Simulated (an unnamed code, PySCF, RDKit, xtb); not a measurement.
# Which structure has the formula Al2SiNH7?, part 3 of 3

Given the formula Al2SiNH7 and nothing else, which arrangement of the atoms is the most stable in the gas at 298.15 K, and what are its properties?

xtb, the unnamed code and PySCF; isolated molecules. The steps go on from the part before.

**14. Density, orbitals and dipole (PBE0/def2-TZVPD)**

File input.yaml:

```yaml
crystal:
  periodic: [false, false, false]
  atoms:
    - symbol: Al
      position_ang: [0.775497, -1.354392, 1.863013]
    - symbol: Al
      position_ang: [-2.322842, -1.282195, 1.232127]
    - symbol: N
      position_ang: [-0.594207, -1.126084, 0.679763]
    - symbol: Si
      position_ang: [-0.201513, -0.751190, -1.008266]
    - symbol: H
      position_ang: [0.428203, -1.690063, 3.383010]
    - symbol: H
      position_ang: [2.263821, -1.202704, 1.300391]
    - symbol: H
      position_ang: [-2.573260, -1.623083, 2.771503]
    - symbol: H
      position_ang: [-3.494213, -1.074387, 0.167236]
    - symbol: H
      position_ang: [-1.470116, -0.593038, -1.803917]
    - symbol: H
      position_ang: [0.588860, 0.527776, -1.115253]
    - symbol: H
      position_ang: [0.619265, -1.848285, -1.636540]
basis:
  gaussian: {orbitals: def2-TZVPD}
hamiltonian: {xc: {name: PBE0}}
output: {forces: true, orbitals: {seedname: orbitals}}
```

On the command line:

```console
dft run input.yaml --threads 2 --pin off --max-ram 4350MiB --events-out events.jsonl --progress --plain --runs-dir runs
```

Output (excerpt; [...] marks lines left out):

```text
Warning: RAYON_NUM_THREADS=2 ignored (pool sized by the plan → 2); use --threads N
Functional definition: PBE0
  name "PBE0"
[...]
1420 factors; their error is unknown
[...]
mean field -22666.74461659 eV, -832.9875005882 hartree, gradient 4.3e-5 eV, S^2 0.000000; 0 other end points of the search recorded, 0 dependent functions left out
[...]
reference -22666.74466209 eV, -832.9875022603 hartree; 27, 27 occupied and 202, 202 virtual orbitals, 1420 factors
[...]
Atom 6 at    -2.573260    -1.623083     2.771503 Å, force     0.022544     0.040722    -0.183827 eV/Å
Atom 7 at    -3.494213    -1.074387     0.167236 Å, force     0.130928    -0.027511     0.138187 eV/Å
Atom 8 at    -1.470116    -0.593038    -1.803917 Å, force     0.265612    -0.034975     0.174572 eV/Å
Atom 9 at     0.588860     0.527776    -1.115253 Å, force    -0.165186    -0.271084     0.032282 eV/Å
Atom 10 at     0.619265    -1.848285    -1.636540 Å, force    -0.171589     0.228705     0.141963 eV/Å
Dipole moment:    -0.013090    -0.014591     0.066709 e Å
```

It took 4.8 s on 2 threads of Intel Xeon 6975P-C (Granite Rapids), shared host; peak memory 0.69 GiB.

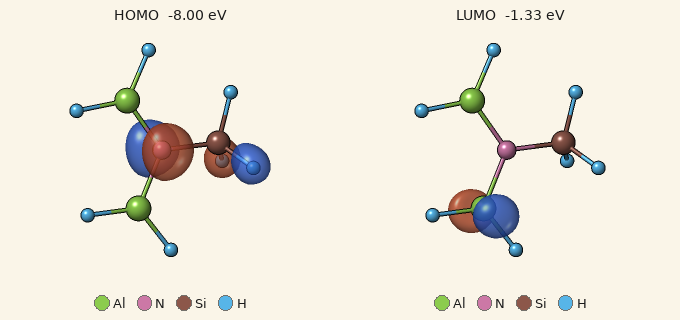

Frontier orbitals of this run, surfaces at ±0.2 Å^-3/2.

**15. Frequencies after a tight-binding relaxation (GFN2-xTB)**

File start.xyz:

```xyz
11
c357ar
Al     0.775497    -1.354392     1.863013
Al    -2.322842    -1.282195     1.232127
N     -0.594207    -1.126084     0.679763
Si    -0.201513    -0.751190    -1.008266
H      0.428203    -1.690063     3.383010
H      2.263821    -1.202704     1.300391
H     -2.573260    -1.623083     2.771503
H     -3.494213    -1.074387     0.167236
H     -1.470116    -0.593038    -1.803917
H      0.588860     0.527776    -1.115253
H      0.619265    -1.848285    -1.636540
```

On the command line:

```console
xtb start.xyz --gfn 2 --ohess tight
```

Output (excerpt; [...] marks lines left out):

```text
[...]
         ::                     SUMMARY                     ::
         :::::::::::::::::::::::::::::::::::::::::::::::::::::
         :: total energy             -10.430327370502 Eh    ::
         :: gradient norm              0.000406190138 Eh/a0 ::
         :: HOMO-LUMO gap              3.999823203282 eV    ::
         ::.................................................::
         :: SCC energy               -10.519405898961 Eh    ::
         :: -> isotropic ES            0.078079410071 Eh    ::
         :: -> anisotropic ES          0.011599418952 Eh    ::
         :: -> anisotropic XC         -0.010960859845 Eh    ::
         :: -> dispersion             -0.007904345194 Eh    ::
         :: repulsion energy           0.089078528458 Eh    ::
         :: add. restraining           0.000000000000 Eh    ::
         :: total charge               0.000000000000 e     ::
         :::::::::::::::::::::::::::::::::::::::::::::::::::::
[...]
          | TOTAL ENERGY              -10.430327370502 Eh   |
          | TOTAL ENTHALPY            -10.367870028724 Eh   |
          | TOTAL FREE ENERGY         -10.410424820985 Eh   |
          | GRADIENT NORM               0.000406149352 Eh/α |
[...]
```

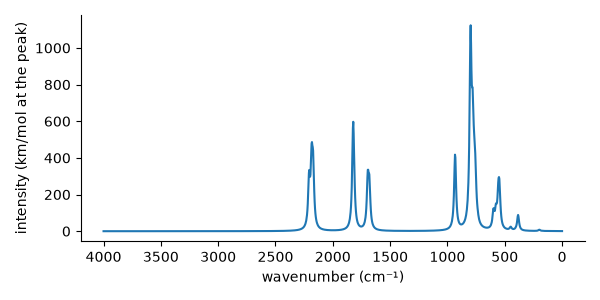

Harmonic infrared spectrum, unscaled, lines broadened by 10 cm⁻¹.

**16. Electronic excitations (TD-PBE0/def2-SVPD)**

An in-house driver calls PySCF's response routines at TD-PBE0/def2-SVPD; it has no typed input.

Output:

```text
coarse grid: 10280 points
cycle   1  E = -832.4781527853  dE = -2.220e-01  |g| = 5.515e-01  |ddm| = 3.464e+00
cycle   2  E = -832.2852422769  dE =  1.929e-01  |g| = 1.019e+00  |ddm| = 1.612e+00
cycle   3  E = -832.5477253303  dE = -2.625e-01  |g| = 8.079e-02  |ddm| = 1.074e+00
cycle   4  E = -832.5497678373  dE = -2.043e-03  |g| = 1.419e-02  |ddm| = 1.713e-01
cycle   5  E = -832.5498403277  dE = -7.249e-05  |g| = 2.705e-03  |ddm| = 2.862e-02
cycle   6  E = -832.5498427835  dE = -2.456e-06  |g| = 4.579e-04  |ddm| = 5.096e-03
final grid: 84304 points
cycle   7  E = -832.6567015571  dE = -1.587e-06  |g| = 5.259e-03  |ddm| = 2.620e-02
cycle   8  E = -832.6566839869  dE =  1.757e-05  |g| = 1.011e-02  |ddm| = 1.395e-02
cycle   9  E = -832.6567079983  dE = -2.401e-05  |g| = 1.532e-04  |ddm| = 9.409e-03
cycle  10  E = -832.6567080060  dE = -7.704e-09  |g| = 4.217e-05  |ddm| = 2.996e-04
cycle  11  E = -832.6567080066  dE = -5.830e-10  |g| = 6.373e-06  |ddm| = 7.545e-05
converged SCF energy = -832.6567080066

Static polarisability (au): isotropic 92.248, principal 73.808 100.701 102.235

Singlet excitations
state   eV       nm        f      main configurations
  1   5.5415    223.7   0.07121   H->L 0.99
  2   5.6366    220.0   0.00101   H-1->L 0.82, H-2->L+1 0.12
  3   5.7303    216.4   0.00000   H-1->L+1 0.58, H-2->L 0.40
  4   5.9902    207.0   0.07394   H->L+1 0.97
  5   6.2112    199.6   0.00036   H-3->L 0.51, H->L+2 0.42
  6   6.2706    197.7   0.00006   H-2->L 0.50, H-1->L+1 0.34
  7   6.3315    195.8   0.05359   H->L+2 0.54, H-3->L 0.44
  8   6.4091    193.5   0.00412   H-2->L+1 0.65, H-3->L+1 0.21, H-1->L 0.08

Triplet excitations (Tamm-Dancoff, eV): 5.1050 5.1421 5.1784
```

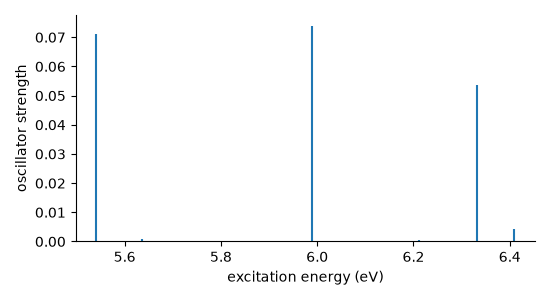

Vertical excitations as sticks.

The roots found:

```csv
excited state,energy (eV),strength
1,5.542,0.0712
2,5.637,0.0010
3,5.730,0.0000
4,5.990,0.0739
5,6.211,0.0004
6,6.271,0.0001
7,6.332,0.0536
8,6.409,0.0041
```

**17. NMR shieldings (GIAO PBE0/pcSseg-1)**

An in-house driver calls PySCF's response routines at GIAO PBE0/pcSseg-1; it has no typed input.

Output:

```text
coarse grid: 10280 points
cycle   1  E = -832.8134442734  dE = -2.096e-01  |g| = 5.677e-01  |ddm| = 2.999e+00
cycle   2  E = -832.6173116782  dE =  1.961e-01  |g| = 1.042e+00  |ddm| = 1.092e+00
cycle   3  E = -832.8838246067  dE = -2.665e-01  |g| = 8.904e-02  |ddm| = 8.356e-01
cycle   4  E = -832.8860258319  dE = -2.201e-03  |g| = 1.774e-02  |ddm| = 1.201e-01
cycle   5  E = -832.8860861515  dE = -6.032e-05  |g| = 2.356e-03  |ddm| = 2.010e-02
cycle   6  E = -832.8860878953  dE = -1.744e-06  |g| = 6.749e-04  |ddm| = 4.113e-03
final grid: 84304 points
cycle   7  E = -832.9055079367  dE = -1.888e-06  |g| = 5.308e-03  |ddm| = 9.317e-03
cycle   8  E = -832.9054917443  dE =  1.619e-05  |g| = 9.993e-03  |ddm| = 1.008e-02
cycle   9  E = -832.9055141005  dE = -2.236e-05  |g| = 3.051e-04  |ddm| = 6.713e-03
cycle  10  E = -832.9055141161  dE = -1.559e-08  |g| = 5.831e-05  |ddm| = 3.320e-04
cycle  11  E = -832.9055141168  dE = -7.387e-10  |g| = 1.192e-05  |ddm| = 7.370e-05
converged SCF energy = -832.9055141168

GIAO shielding tensors (ppm)
atom      isotropic    diamagn.    paramagn.     s11        s22        s33       span
  0 Al     344.291     795.048    -450.756    305.315    363.018    364.541     59.226
  1 Al     345.263     794.334    -449.071    312.744    352.994    370.052     57.308
  2 N      158.174     324.645    -166.470     34.180    159.710    280.632    246.452
  3 Si     396.771     878.366    -481.594    356.937    366.394    466.983    110.046
  4 H       26.184      28.366      -2.183     23.098     24.615     30.839      7.741
  5 H       26.108      28.568      -2.460     23.194     24.720     30.411      7.217
  6 H       26.278      27.947      -1.668     23.107     24.683     31.045      7.939
  7 H       26.190      28.004      -1.814     23.354     24.760     30.456      7.102
  8 H       25.993      29.211      -3.219     22.830     25.056     30.093      7.264
  9 H       26.112      29.581      -3.469     22.815     24.378     31.143      8.328
 10 H       26.114      28.582      -2.468     22.815     24.366     31.162      8.347
```

Isotropic shieldings, averaged over atoms that the bond graph makes equivalent (absolute, not shifts):

```csv
atoms,shielding (ppm)
"Al1, Al2",344.8
N3,158.2
Si4,396.8
"H5, H6, H7, H8",26.19
"H9, H10, H11",26.07
```

**18. The cation at the same geometry (PBE0/def2-TZVPD)**

File input.yaml:

```yaml
crystal:
  periodic: [false, false, false]
  atoms:
    - {symbol: Al, position_ang: [0.775497, -1.354392, 1.863013]}
    - {symbol: Al, position_ang: [-2.322842, -1.282195, 1.232127]}
    - {symbol: N, position_ang: [-0.594207, -1.126084, 0.679763]}
    - {symbol: Si, position_ang: [-0.201513, -0.751190, -1.008266]}
    - {symbol: H, position_ang: [0.428203, -1.690063, 3.383010]}
    - {symbol: H, position_ang: [2.263821, -1.202704, 1.300391]}
    - {symbol: H, position_ang: [-2.573260, -1.623083, 2.771503]}
    - {symbol: H, position_ang: [-3.494213, -1.074387, 0.167236]}
    - {symbol: H, position_ang: [-1.470116, -0.593038, -1.803917]}
    - {symbol: H, position_ang: [0.588860, 0.527776, -1.115253]}
    - {symbol: H, position_ang: [0.619265, -1.848285, -1.636540]}
basis:
  gaussian:
    orbitals: def2-TZVPD
hamiltonian:
  xc: pbe0
total_charge: 1
magnetization:
  spin_polarized: true
  initial_magnetization: 1
```

On the command line:

```console
dft run input.yaml --threads 2 --pin off --max-ram 4350MiB --events-out events.jsonl --progress --plain --runs-dir runs
```

Output (excerpt; [...] marks lines left out):

```text
Warning: RAYON_NUM_THREADS=2 ignored (pool sized by the plan → 2); use --threads N
[... 2 set-up lines as earlier in the session ...]
[...]
1420 factors; their error is unknown
[...]
mean field -22656.98599873 eV, -832.6288779966 hartree, gradient 9.1e-6 eV, S^2 0.759261; 8 other end points of the search recorded, 0 dependent functions left out
reference -22656.98603969 eV, -832.6288795018 hartree; 27, 26 occupied and 202, 203 virtual orbitals, 1420 factors
Total energy: -22656.98603969 eV, -832.6288795018 hartree
```

Run time: 33 s. Hardware: 2 threads of Intel Xeon 6975P-C (Granite Rapids), shared host; peak memory 1.2 GiB.

Difference from the parent: 9.76 eV.

**19. The anion at the same geometry (PBE0/def2-TZVPD)**

input.yaml: that of step 18 with these lines changed.

```diff
@@ -15,9 +15,6 @@
 basis:
-  gaussian:
-    orbitals: def2-TZVPD
-hamiltonian:
-  xc: pbe0
-total_charge: 1
-magnetization:
-  spin_polarized: true
-  initial_magnetization: 1
+  gaussian: {orbitals: def2-TZVPD}
+total_charge: -1
+magnetization: {spin_polarized: true, initial_magnetization: 1}
+hamiltonian: {xc: pbe0}
+scf: {lower_state_search: "off"}
```

On the command line:

```console
dft run input.yaml --threads 2 --pin off --max-ram 4350MiB --events-out events.jsonl --progress --plain --runs-dir runs
```

Output (excerpt; [...] marks lines left out):

```text
Warning: RAYON_NUM_THREADS=2 ignored (pool sized by the plan → 2); use --threads N
[... 2 set-up lines as earlier in the session ...]
[...]
1420 factors; their error is unknown
[...]
mean field -22666.63773252 eV, -832.9835726713 hartree, gradient 8.7e-6 eV, S^2 0.754042; 0 other end points of the search recorded, 0 dependent functions left out
reference -22666.63778487 eV, -832.9835745950 hartree; 28, 27 occupied and 201, 202 virtual orbitals, 1420 factors
Total energy: -22666.63778487 eV, -832.9835745950 hartree
Checks for a lower state left out: stability, starts, cluster_reference, orbital_swaps, neighbouring_geometries, increment
```

Run time: 5.4 s. Hardware: 2 threads of Intel Xeon 6975P-C (Granite Rapids), shared host; peak memory 0.76 GiB.

Parent less the species with the added electron: -0.11 eV. The extra electron isn't bound at this geometry, so the number measures the basis, not the molecule.

**20. The triplet at the same geometry (PBE0/def2-TZVPD)**

input.yaml: that of step 19 with these lines changed.

```diff
@@ -15,6 +15,8 @@
 basis:
-  gaussian: {orbitals: def2-TZVPD}
-total_charge: -1
-magnetization: {spin_polarized: true, initial_magnetization: 1}
-hamiltonian: {xc: pbe0}
-scf: {lower_state_search: "off"}
+  gaussian:
+    orbitals: def2-TZVPD
+magnetization:
+  spin_polarized: true
+  initial_magnetization: 2
+hamiltonian:
+  xc: {name: PBE0}
```

On the command line:

```console
dft run input.yaml --threads 2 --pin off --max-ram 4350MiB --events-out events.jsonl --progress --plain --runs-dir runs
```

Output (excerpt; [...] marks lines left out):

```text
Warning: RAYON_NUM_THREADS=2 ignored (pool sized by the plan → 2); use --threads N
[... 2 set-up lines as earlier in the session ...]
[...]
1420 factors; their error is unknown
[...]
mean field -22661.64309855 eV, -832.8000232582 hartree, gradient 6.1e-6 eV, S^2 2.010696; 17 other end points of the search recorded, 0 dependent functions left out
reference -22661.64314214 eV, -832.8000248603 hartree; 28, 26 occupied and 201, 203 virtual orbitals, 1420 factors
Total energy: -22661.64314214 eV, -832.8000248603 hartree
```

Run time: 70 s. Hardware: 2 threads of Intel Xeon 6975P-C (Granite Rapids), shared host; peak memory 1.2 GiB.

It lies 5.10 eV above the singlet.

**21. Outcome**

What follows sums up all 3 parts.

| quantity | value |
| --- | --- |
| lowest structure found | [AlH2][N]([AlH2])[SiH3], singlet, Cs |
| next finalist | [SiH3][N]1[AlH][H][AlH2]1 ‡, singlet, 3.6 kcal/mol higher in G |
| share at equilibrium, among the finalists | 99.8 % |
| funnel | 138 starts, 107 minima at GFN2-xTB, 20 screening runs, 5 rescued, 6 relaxed, 4 ranked |
| harmonic wavenumbers, lowest and highest (PBE-D3(BJ)/def2-SVP) | 44 and 2162 cm⁻¹ |
| rotational constants, same geometry | 0.1044, 0.1016, 0.05245 cm⁻¹ |
| dipole moment (PBE0/def2-TZVPD) | 0.33 D |
| HOMO energy (PBE0/def2-TZVPD) | -8.00 eV |
| LUMO energy (PBE0/def2-TZVPD) | -1.33 eV |
| HOMO–LUMO gap (PBE0/def2-TZVPD) | 6.68 eV |
| lowest excitation (TD-PBE0/def2-SVPD) | 5.54 eV (f = 0.071) |
| strongest of the states computed, same level | 5.99 eV (f = 0.074) |
| lowest triplet excitation, same level, Tamm-Dancoff | 5.11 eV |
| vertical ionisation energy | 9.76 eV |
| vertical electron affinity | -0.11 eV (unbound: the value depends on the basis) |
| vertical triplet less singlet | +5.10 eV |

**Reading.** The search ends on `[AlH2][N]([AlH2])[SiH3]`. The margin of 3.6 kcal/mol over the next finalist is beyond the usual error of the last level; it says nothing of structures that weren't ranked. HF/def2-SVP and MP2/def2-SVP already put its bonding pattern lowest among the structures in one piece; PBE-D3(BJ)/def2-SVP favours the singlet [H]1[AlH]2[NH2][AlH]1[SiH2]2 ‡. 6 minima inside the window were never screened. The search is not exhaustive (a finite list of starts, one conformer a finalist), so a lower isomer can't be ruled out. Patterns outside the rules of the enumeration were met only by chance. The lowest isomer need not be the one that is made and kept in a bottle, which depends on barriers.

‡ marks the bonded skeleton alone, with all bonds drawn single: no Lewis structure was assigned that passes a check against the bond lengths.
